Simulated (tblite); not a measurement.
## Geometry relaxation of BSi$_{2}$NH$_{6}$F$_{2}$

System: BSi$_{2}$NH$_{6}$F$_{2}$, SMILES N[Si](F)(F)B[SiH3].
Method: GFN2-xTB geometry optimisation, gas phase (tblite 0.8.0).

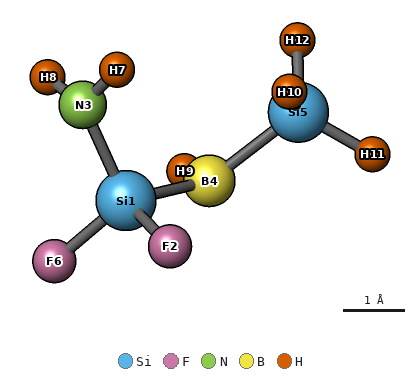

Figure 1. The input geometry (ball-and-stick view, seen at a tilt; atoms are numbered from 1 in the order of the input).

Input:
```
{"job": {"kind": "relax", "xc": "GFN2-xTB", "basis": "xTB"}, "charge": 0, "multiplicity": 1}
Si    -1.305657     1.491951    -0.278393
F     -2.279677     0.367775     0.552882
N     -0.135347     2.247440     0.887198
B     -0.307559     0.543218    -1.686044
Si     0.879028    -0.865588    -1.090197
F     -2.286925     2.658463    -0.957903
H      0.340256     1.631102     1.509066
H      0.388299     3.033579     0.518920
H      0.091987     1.225156    -2.545509
H      0.743249    -1.018013     0.317223
H      0.539830    -2.077196    -1.760356
H      2.221535    -0.513355    -1.386184
```

The first line tells a small driver script what to run in tblite; the rest is the geometry in Å.

Run as:
```bash
OMP_NUM_THREADS=1 python <driver script> task.json out
```

The program's output:
```
step      E/eV     max force
  0    -550.06063    2.708
  1    -550.29532    1.481
  2    -550.50659    0.895
  3    -550.54690    0.586
  4    -550.59200    0.624
  5    -550.63155    0.675
  6    -550.67521    0.517
  7    -550.68854    0.333
  8    -550.69694    0.284
  9    -550.70432    0.281
 10    -550.71269    0.332
 11    -550.71909    0.250
 12    -550.72354    0.162
 13    -550.72695    0.192
 14    -550.73033    0.202
 15    -550.73324    0.139
 16    -550.73521    0.123
 17    -550.73692    0.140
 18    -550.73947    0.167
 19    -550.74319    0.217
 20    -550.74691    0.163
 21    -550.74926    0.098
 22    -550.75069    0.111
 23    -550.75240    0.163
 24    -550.75573    0.272
 25    -550.76101    0.333
 26    -550.76629    0.254
 27    -550.76932    0.119
 28    -550.77123    0.132
 29    -550.77328    0.170
 30    -550.77604    0.208
 31    -550.77860    0.153
 32    -550.78019    0.098
 33    -550.78121    0.101
 34    -550.78241    0.127
 35    -550.78426    0.178
 36    -550.78620    0.149
 37    -550.78730    0.071
 38    -550.78772    0.069
 39    -550.78815    0.069
 40    -550.78887    0.089
 41    -550.78981    0.089
 42    -550.79052    0.057
 43    -550.79086    0.039
 44    -550.79104    0.041
 45    -550.79124    0.048
 46    -550.79146    0.034
 47    -550.79162    0.028
 48    -550.79170    0.021
 49    -550.79177    0.029
 50    -550.79185    0.031
 51    -550.79196    0.039
 52    -550.79210    0.046
 53    -550.79226    0.038
 54    -550.79240    0.027
 55    -550.79250    0.029
 56    -550.79260    0.032
 57    -550.79273    0.044
 58    -550.79293    0.044
 59    -550.79315    0.039
 60    -550.79331    0.032
 61    -550.79340    0.022
 62    -550.79347    0.020
 63    -550.79356    0.026
 64    -550.79366    0.024
 65    -550.79374    0.020
 66    -550.79378    0.015
 67    -550.79380    0.015
 68    -550.79383    0.017
 69    -550.79389    0.023
 70    -550.79398    0.027
 71    -550.79409    0.038
 72    -550.79417    0.019
 73    -550.79422    0.020
 74    -550.79426    0.019
 75    -550.79431    0.022
 76    -550.79445    0.030
 77    -550.79463    0.037
 78    -550.79479    0.035
 79    -550.79490    0.031
 80    -550.79504    0.030
 81    -550.79515    0.036
 82    -550.79538    0.046
 83    -550.79559    0.059
 84    -550.79603    0.075
 85    -550.79650    0.061
 86    -550.79687    0.149
 87    -550.79720    0.138
 88    -550.79797    0.111
 89    -550.79865    0.110
 90    -550.79926    0.129
 91    -550.79968    0.163
 92    -550.80003    0.052
 93    -550.80031    0.091
 94    -550.80050    0.073
 95    -550.80108    0.082
 96    -550.80171    0.122
 97    -550.80255    0.100
 98    -550.80173    0.400
 99    -550.80349    0.067
100    -550.80399    0.067
101    -550.79636    0.952
102    -550.80531    0.070
103    -550.80605    0.050
104    -550.79621    1.042
105    -550.80712    0.054
106    -550.80789    0.069
107    -550.78952    1.286
108    -550.80882    0.085
109    -550.80951    0.117
110    -550.79411    1.265
111    -550.81065    0.134
112    -550.81147    0.171
113    -550.79595    1.334
114    -550.81287    0.181
115    -550.81388    0.214
116    -550.79816    1.399
117    -550.81584    0.214
118    -550.81724    0.242
119    -550.79767    1.482
120    -550.81991    0.218
121    -550.82175    0.230
122    -550.79219    1.533
123    -550.82469    0.168
124    -550.82654    0.157
125    -550.82427    0.624
126    -550.82968    0.116
127    -550.83055    0.119
128    -550.83125    0.128
129    -550.83145    0.075
130    -550.83161    0.018
131    -550.83164    0.019
132    -550.83179    0.027
133    -550.83186    0.030
134    -550.83197    0.040
135    -550.83206    0.044
136    -550.83214    0.030
137    -550.83217    0.012
138    -550.83219    0.009
139    -550.83221    0.013
140    -550.83224    0.013
141    -550.83226    0.012
142    -550.83228    0.018
143    -550.83230    0.019
144    -550.83232    0.016
145    -550.83235    0.011
146    -550.83238    0.020
147    -550.83242    0.031
148    -550.83246    0.034
149    -550.83251    0.025
150    -550.83256    0.018
151    -550.83260    0.017
152    -550.83265    0.015
153    -550.83269    0.014
154    -550.83274    0.018
155    -550.83279    0.017
156    -550.83284    0.020
157    -550.83289    0.024
158    -550.83294    0.025
159    -550.83299    0.026
160    -550.83302    0.023
161    -550.83306    0.019
162    -550.83310    0.022
163    -550.83315    0.031
164    -550.83324    0.044
165    -550.83337    0.061
166    -550.83351    0.068
167    -550.83365    0.060
168    -550.83379    0.038
169    -550.83398    0.043
170    -550.83427    0.055
171    -550.83466    0.097
172    -550.83517    0.125
173    -550.83581    0.107
174    -550.83594    0.072
175    -550.83636    0.051
176    -550.83656    0.035
177    -550.83670    0.025
178    -550.83683    0.031
179    -550.83694    0.030
180    -550.83702    0.027
181    -550.83710    0.023
182    -550.83717    0.022
183    -550.83722    0.018
184    -550.83725    0.013
185    -550.83729    0.016
186    -550.83732    0.015
187    -550.83735    0.015
188    -550.83738    0.013
189    -550.83739    0.010
190    -550.83740    0.008
```

Trajectory as extended XYZ (Å, eV, eV/Å), 18 of the 29 frames kept, from step=0 to step=190:
```
12
Properties=species:S:1:pos:R:3:forces:R:3 step=0 energy=-550.06063
Si   -1.3057    1.4920   -0.2784    0.0070  -0.2690   0.3850
F    -2.2797    0.3678    0.5529    0.9100   1.5550  -0.6210
N    -0.1353    2.2474    0.8872   -2.0730  -0.2790  -1.7210
B    -0.3076    0.5432   -1.6860    0.0660   1.2320   0.7920
Si    0.8790   -0.8656   -1.0902   -0.9920   0.2740  -0.5410
F    -2.2869    2.6585   -0.9579    0.6550  -0.8080   1.0190
H     0.3403    1.6311    1.5091    0.3550   0.0100   0.1310
H     0.3883    3.0336    0.5189    0.0100  -0.4300   0.3800
H     0.0920    1.2252   -2.5455   -0.2280  -0.0990  -0.4260
H     0.7432   -1.0180    0.3172    0.1280  -0.3360   1.0440
H     0.5398   -2.0772   -1.7604    0.0160  -0.9800  -0.3010
H     2.2215   -0.5134   -1.3862    1.1490   0.1310  -0.1420
12
Properties=species:S:1:pos:R:3:forces:R:3 step=14 energy=-550.73033
Si   -1.2861    1.5164   -0.3249   -0.0720  -0.0430   0.0030
F    -2.2469    0.5734    0.5627    0.0440  -0.0030  -0.0600
N    -0.2505    2.2510    0.8438   -0.1090   0.0380  -0.0460
B    -0.2138    0.6591   -1.6888    0.1420  -0.1230   0.0740
Si    0.8915   -0.8782   -1.1243   -0.0810  -0.0360  -0.0490
F    -2.3285    2.6717   -0.7368   -0.0010   0.0440  -0.0230
H     0.2479    1.6604    1.4827    0.0490  -0.0520   0.1160
H     0.3153    3.0315    0.5697    0.0720   0.1500   0.0290
H     0.0273    1.1909   -2.7072   -0.0790  -0.0520   0.0020
H     0.8204   -1.1562    0.3199    0.0100  -0.0020   0.0380
H     0.5883   -2.1748   -1.7538    0.0100   0.0940  -0.0510
H     2.3241   -0.6208   -1.3623    0.0160  -0.0160  -0.0340
12
Properties=species:S:1:pos:R:3:forces:R:3 step=21 energy=-550.74926
Si   -1.2776    1.5470   -0.3271    0.0700  -0.0100   0.0060
F    -2.2343    0.5671    0.5254    0.0190   0.0520  -0.0020
N    -0.2550    2.2910    0.8468   -0.0400   0.0080   0.0860
B    -0.1921    0.6406   -1.6548   -0.0580   0.0040  -0.0580
Si    0.9144   -0.8971   -1.1185    0.0400   0.0040   0.0150
F    -2.3289    2.7007   -0.7329    0.0680  -0.0620  -0.0330
H     0.2080    1.6945    1.5113    0.0230   0.0760   0.0240
H     0.3020    3.1006    0.6339   -0.0620  -0.0400   0.0150
H    -0.0387    1.1041   -2.7213    0.0070  -0.0270  -0.0190
H     0.8467   -1.1995    0.3252    0.0320  -0.0400  -0.0730
H     0.5907   -2.1485   -1.8225   -0.0220   0.0230   0.0180
H     2.3537   -0.6760   -1.3847   -0.0760   0.0110   0.0210
12
Properties=species:S:1:pos:R:3:forces:R:3 step=35 energy=-550.78426
Si   -1.1720    1.5786   -0.2955    0.0000  -0.0380  -0.0300
F    -2.1835    0.5935    0.4854   -0.0170  -0.0010   0.0170
N    -0.3191    2.3837    0.9629   -0.0110   0.0300  -0.0160
B    -0.1712    0.6027   -1.6448    0.0530  -0.1050   0.0340
Si    0.9451   -0.9419   -1.1548   -0.1600  -0.0100  -0.0780
F    -2.1933    2.6995   -0.8407   -0.0090   0.0360  -0.0050
H     0.1662    1.8486    1.6600    0.0100  -0.0410   0.0460
H     0.1652    3.2429    0.7765    0.0050   0.0780   0.0030
H    -0.1850    0.9166   -2.7738   -0.0140   0.0590  -0.0020
H     0.9152   -1.3555    0.2529   -0.0100  -0.0110   0.0790
H     0.5524   -2.1384   -1.9194    0.0580  -0.0040   0.0050
H     2.3690   -0.7060   -1.4280    0.0960   0.0070  -0.0530
12
Properties=species:S:1:pos:R:3:forces:R:3 step=49 energy=-550.79177
Si   -1.1487    1.5819   -0.2835   -0.0020   0.0010   0.0010
F    -2.1869    0.6177    0.4921   -0.0070   0.0100  -0.0030
N    -0.3244    2.4099    0.9781   -0.0090  -0.0040  -0.0030
B    -0.1738    0.5743   -1.6334   -0.0070  -0.0090   0.0010
Si    0.9366   -0.9815   -1.1824    0.0250  -0.0090   0.0130
F    -2.1430    2.7094   -0.8695   -0.0020   0.0020   0.0050
H     0.1501    1.8957    1.6991    0.0120   0.0110  -0.0090
H     0.1051    3.3048    0.8229   -0.0060  -0.0050   0.0000
H    -0.2095    0.9132   -2.7565    0.0090   0.0040   0.0080
H     0.9215   -1.3890    0.2321   -0.0010  -0.0140  -0.0030
H     0.6020   -2.1928   -1.9467   -0.0140   0.0020  -0.0050
H     2.3600   -0.7191   -1.4716    0.0020   0.0110  -0.0050
12
Properties=species:S:1:pos:R:3:forces:R:3 step=56 energy=-550.79260
Si   -1.1527    1.5812   -0.2792   -0.0020  -0.0130   0.0010
F    -2.2050    0.6306    0.4929   -0.0120  -0.0100   0.0080
N    -0.3292    2.4121    0.9817    0.0060   0.0050  -0.0120
B    -0.1746    0.5650   -1.6217    0.0050   0.0230  -0.0210
Si    0.9407   -0.9915   -1.1839   -0.0090   0.0080   0.0070
F    -2.1397    2.7137   -0.8683    0.0120   0.0010  -0.0040
H     0.1663    1.9049    1.6937    0.0000   0.0010  -0.0190
H     0.0878    3.3116    0.8188   -0.0050   0.0030   0.0070
H    -0.1924    0.9124   -2.7435   -0.0100   0.0040   0.0210
H     0.9264   -1.4073    0.2273    0.0160  -0.0200   0.0060
H     0.6020   -2.1978   -1.9556    0.0040   0.0110   0.0000
H     2.3595   -0.7101   -1.4814   -0.0070  -0.0120   0.0070
12
Properties=species:S:1:pos:R:3:forces:R:3 step=70 energy=-550.79398
Si   -1.1638    1.5764   -0.2722    0.0030   0.0140   0.0150
F    -2.2360    0.6461    0.4984    0.0080   0.0040  -0.0060
N    -0.3301    2.4147    0.9773    0.0100  -0.0030   0.0020
B    -0.1726    0.5593   -1.6026   -0.0030   0.0000   0.0130
Si    0.9444   -1.0008   -1.1805   -0.0020  -0.0040   0.0040
F    -2.1289    2.7210   -0.8752    0.0090  -0.0140   0.0050
H     0.2027    1.9149    1.6675   -0.0040   0.0150  -0.0220
H     0.0439    3.3348    0.8222   -0.0170  -0.0200   0.0070
H    -0.1829    0.9195   -2.7193    0.0030  -0.0010  -0.0130
H     0.9494   -1.4520    0.2208   -0.0130   0.0040  -0.0080
H     0.6005   -2.1897   -1.9769    0.0010   0.0050   0.0050
H     2.3624   -0.7198   -1.4789    0.0040   0.0000  -0.0040
12
Properties=species:S:1:pos:R:3:forces:R:3 step=84 energy=-550.79603
Si   -1.1562    1.5725   -0.2645    0.0120  -0.0220  -0.0270
F    -2.2480    0.6533    0.4928    0.0000  -0.0290  -0.0130
N    -0.3194    2.4122    0.9785    0.0290   0.0480  -0.0060
B    -0.1598    0.5572   -1.5948   -0.0240   0.0090   0.0150
Si    0.9477   -1.0124   -1.1805   -0.0080   0.0090  -0.0110
F    -2.1141    2.7240   -0.8646    0.0030   0.0080  -0.0020
H     0.3111    1.9428    1.6041   -0.0090   0.0420  -0.0300
H    -0.0907    3.3861    0.8727    0.0030  -0.0630   0.0420
H    -0.1759    0.9167   -2.7131    0.0070  -0.0060   0.0200
H     0.9168   -1.4920    0.2094    0.0080   0.0120   0.0210
H     0.6045   -2.1853   -1.9977   -0.0150  -0.0210  -0.0240
H     2.3730   -0.7506   -1.4616   -0.0070   0.0130   0.0160
12
Properties=species:S:1:pos:R:3:forces:R:3 step=91 energy=-550.79968
Si   -1.1435    1.5642   -0.2673   -0.0010   0.0160   0.0120
F    -2.2362    0.6209    0.4634    0.0060   0.0080  -0.0070
N    -0.2955    2.4017    0.9689    0.0720   0.1150   0.0030
B    -0.1497    0.5595   -1.6009   -0.0290   0.0170   0.0070
Si    0.9307   -1.0218   -1.1735    0.0010   0.0050  -0.0040
F    -2.1101    2.7257   -0.8351   -0.0110  -0.0070  -0.0030
H     0.4419    1.9805    1.5068   -0.0610   0.0400  -0.0500
H    -0.2176    3.4066    0.9430   -0.0060  -0.1580   0.0390
H    -0.1573    0.9240   -2.7163    0.0090  -0.0040  -0.0020
H     0.8695   -1.4940    0.2185   -0.0030  -0.0170  -0.0050
H     0.5942   -2.1824   -2.0130    0.0050  -0.0170   0.0130
H     2.3624   -0.7604   -1.4140    0.0190   0.0010  -0.0030
12
Properties=species:S:1:pos:R:3:forces:R:3 step=105 energy=-550.80712
Si   -1.1451    1.5744   -0.2751   -0.0160  -0.0010   0.0010
F    -2.2446    0.6239    0.4434    0.0060   0.0210   0.0260
N    -0.2371    2.4156    0.9081    0.0280   0.0120  -0.0320
B    -0.1448    0.5594   -1.5929    0.0200   0.0240   0.0070
Si    0.9230   -1.0321   -1.1668    0.0130  -0.0040   0.0280
F    -2.1403    2.7267   -0.8128    0.0210  -0.0070  -0.0050
H     0.5628    2.0335    1.3744    0.0130  -0.0280   0.0180
H    -0.3480    3.3981    1.0835   -0.0520  -0.0150   0.0070
H    -0.1324    0.9312   -2.7046   -0.0060  -0.0060  -0.0370
H     0.8296   -1.5352    0.2116   -0.0050   0.0030   0.0230
H     0.6020   -2.1871   -2.0182   -0.0080  -0.0160  -0.0280
H     2.3641   -0.7839   -1.3700   -0.0130   0.0160  -0.0080
12
Properties=species:S:1:pos:R:3:forces:R:3 step=112 energy=-550.81147
Si   -1.1442    1.5743   -0.2769    0.0000  -0.0010   0.0050
F    -2.2537    0.6448    0.4549    0.0120  -0.0110   0.0200
N    -0.2125    2.4206    0.8822   -0.0120   0.1670  -0.0310
B    -0.1378    0.5619   -1.5910   -0.0050  -0.0100   0.0050
Si    0.9202   -1.0353   -1.1632    0.0080  -0.0160   0.0070
F    -2.1454    2.7166   -0.8230    0.0250   0.0250   0.0000
H     0.6024    2.0555    1.3348    0.0140  -0.0470   0.0170
H    -0.3966    3.3769    1.1379   -0.0290  -0.1280  -0.0110
H    -0.1238    0.9314   -2.7040   -0.0060  -0.0010  -0.0140
H     0.8173   -1.5518    0.2094   -0.0050   0.0130   0.0280
H     0.6019   -2.1870   -2.0222   -0.0020   0.0010  -0.0240
H     2.3612   -0.7835   -1.3583   -0.0010   0.0070  -0.0040
12
Properties=species:S:1:pos:R:3:forces:R:3 step=126 energy=-550.82968
Si   -1.1250    1.5967   -0.2916    0.0210  -0.0070   0.0110
F    -2.2183    0.6805    0.4900   -0.0020   0.0080  -0.0170
N    -0.1411    2.4829    0.7951    0.0170   0.0940   0.0140
B    -0.1358    0.5568   -1.5988   -0.0310  -0.0180   0.0060
Si    0.9132   -1.0461   -1.1599   -0.0020   0.0200  -0.0010
F    -2.1409    2.7190   -0.8512    0.0200  -0.0030   0.0250
H     0.6086    2.0557    1.3088   -0.0300   0.0070  -0.0050
H    -0.4826    3.3098    1.2609    0.0040  -0.1080  -0.0430
H    -0.1489    0.9058   -2.7193    0.0050  -0.0150   0.0140
H     0.7935   -1.5600    0.2146    0.0000   0.0150  -0.0160
H     0.6127   -2.1977   -2.0275    0.0010   0.0160   0.0050
H     2.3535   -0.7790   -1.3403    0.0000  -0.0080   0.0070
12
Properties=species:S:1:pos:R:3:forces:R:3 step=140 energy=-550.83224
Si   -1.1124    1.6024   -0.2979    0.0030  -0.0010   0.0030
F    -2.2050    0.6853    0.4849   -0.0050   0.0020  -0.0020
N    -0.1210    2.4963    0.7779   -0.0030  -0.0020   0.0000
B    -0.1413    0.5525   -1.6073    0.0020  -0.0010  -0.0060
Si    0.9135   -1.0412   -1.1581   -0.0040  -0.0030  -0.0020
F    -2.1305    2.7314   -0.8389    0.0040   0.0000  -0.0030
H     0.6122    2.0594    1.3069    0.0040  -0.0090  -0.0060
H    -0.5090    3.2779    1.2805   -0.0020   0.0090   0.0090
H    -0.1683    0.8827   -2.7323   -0.0070   0.0010  -0.0010
H     0.7801   -1.5474    0.2170    0.0020  -0.0010   0.0010
H     0.6149   -2.1931   -2.0254    0.0040   0.0020   0.0050
H     2.3558   -0.7817   -1.3266    0.0010   0.0030   0.0010
12
Properties=species:S:1:pos:R:3:forces:R:3 step=147 energy=-550.83242
Si   -1.1104    1.6042   -0.2981   -0.0020   0.0020  -0.0070
F    -2.2089    0.6884    0.4788    0.0050   0.0080  -0.0010
N    -0.1206    2.4977    0.7796    0.0040  -0.0300  -0.0080
B    -0.1434    0.5520   -1.6097   -0.0030  -0.0060   0.0070
Si    0.9136   -1.0406   -1.1579    0.0010   0.0020   0.0040
F    -2.1246    2.7350   -0.8423   -0.0020   0.0040  -0.0030
H     0.6195    2.0589    1.2975    0.0010   0.0040   0.0010
H    -0.5110    3.2706    1.2933   -0.0020   0.0100   0.0110
H    -0.1825    0.8789   -2.7355    0.0020  -0.0070   0.0030
H     0.7810   -1.5453    0.2184   -0.0050   0.0030  -0.0060
H     0.6198   -2.1951   -2.0233    0.0030   0.0040   0.0050
H     2.3566   -0.7801   -1.3202   -0.0020   0.0070  -0.0060
12
Properties=species:S:1:pos:R:3:forces:R:3 step=161 energy=-550.83306
Si   -1.1181    1.6126   -0.3080    0.0030   0.0010  -0.0060
F    -2.2368    0.7179    0.4638   -0.0040   0.0020  -0.0020
N    -0.1172    2.4794    0.7798    0.0130  -0.0120  -0.0020
B    -0.1612    0.5434   -1.6123   -0.0060  -0.0070  -0.0070
Si    0.9145   -1.0318   -1.1482    0.0020   0.0030   0.0030
F    -2.1091    2.7626   -0.8549   -0.0020   0.0010   0.0040
H     0.6531    2.0401    1.2507    0.0020  -0.0090   0.0050
H    -0.5042    3.2214    1.3393   -0.0080   0.0170   0.0010
H    -0.2128    0.8473   -2.7436   -0.0070   0.0060  -0.0020
H     0.7830   -1.5309    0.2296    0.0010  -0.0010   0.0050
H     0.6454   -2.1963   -2.0074    0.0050   0.0020   0.0020
H     2.3522   -0.7413   -1.3082    0.0020  -0.0010  -0.0010
12
Properties=species:S:1:pos:R:3:forces:R:3 step=175 energy=-550.83636
Si   -1.1374    1.6295   -0.3382    0.0200   0.0090   0.0280
F    -2.3536    0.8301    0.3906    0.0040  -0.0050  -0.0160
N    -0.0815    2.3674    0.7924    0.0010  -0.0230  -0.0240
B    -0.2494    0.4990   -1.6412   -0.0390  -0.0090   0.0320
Si    0.9379   -0.9786   -1.1315   -0.0050  -0.0020   0.0070
F    -1.9955    2.8900   -0.8646   -0.0110   0.0040  -0.0190
H     0.6237    1.8404    1.2748    0.0040  -0.0030   0.0070
H    -0.4016    3.1408    1.3514    0.0000   0.0150   0.0100
H    -0.4134    0.7055   -2.7828    0.0030   0.0060  -0.0210
H     0.8446   -1.4229    0.2698    0.0020  -0.0070  -0.0110
H     0.7696   -2.2015   -1.9343    0.0040   0.0190   0.0100
H     2.3457   -0.5752   -1.3056    0.0170  -0.0050  -0.0040
12
Properties=species:S:1:pos:R:3:forces:R:3 step=182 energy=-550.83717
Si   -1.1475    1.6340   -0.3398    0.0190   0.0050  -0.0090
F    -2.4097    0.8863    0.3643    0.0050   0.0020   0.0000
N    -0.0748    2.3272    0.8028   -0.0060  -0.0080  -0.0020
B    -0.2901    0.4725   -1.6364    0.0030   0.0090   0.0040
Si    0.9517   -0.9604   -1.1294   -0.0060   0.0000   0.0080
F    -1.9377    2.9308   -0.8847   -0.0100   0.0040  -0.0050
H     0.5947    1.7702    1.3026    0.0000  -0.0040  -0.0010
H    -0.3572    3.1270    1.3457   -0.0030  -0.0040  -0.0040
H    -0.4872    0.6472   -2.7796   -0.0080   0.0000   0.0120
H     0.8854   -1.4013    0.2741    0.0050  -0.0010   0.0060
H     0.8172   -2.1961   -1.9167    0.0030   0.0030  -0.0090
H     2.3443   -0.5130   -1.3223   -0.0010  -0.0050   0.0000
12
Properties=species:S:1:pos:R:3:forces:R:3 step=190 energy=-550.83740
Si   -1.1461    1.6422   -0.3447    0.0060  -0.0030  -0.0030
F    -2.4247    0.9142    0.3508    0.0000   0.0010   0.0010
N    -0.0725    2.3157    0.8080   -0.0040  -0.0030  -0.0050
B    -0.3023    0.4631   -1.6331   -0.0040   0.0000   0.0040
Si    0.9564   -0.9550   -1.1268    0.0010   0.0010   0.0020
F    -1.9133    2.9490   -0.8985   -0.0010   0.0020   0.0020
H     0.5887    1.7475    1.3061    0.0020  -0.0030   0.0000
H    -0.3510    3.1124    1.3569   -0.0020   0.0060   0.0040
H    -0.5282    0.6147   -2.7737    0.0010  -0.0020  -0.0040
H     0.9010   -1.3962    0.2774    0.0010   0.0010  -0.0010
H     0.8383   -2.1913   -1.9156   -0.0030  -0.0030  -0.0030
H     2.3427   -0.4917   -1.3261    0.0030   0.0010   0.0040
```

Summary:

| quantity | value |
| --- | --- |
| outcome | converged |
| total energy | −550.8374 eV |
| hardware | 1 CPU thread, shared host |
| wall time | 2.8 s |
| peak memory | 0.18 GiB |

Hardware: one thread of Arm Neoverse V1. The machine was shared with other jobs.
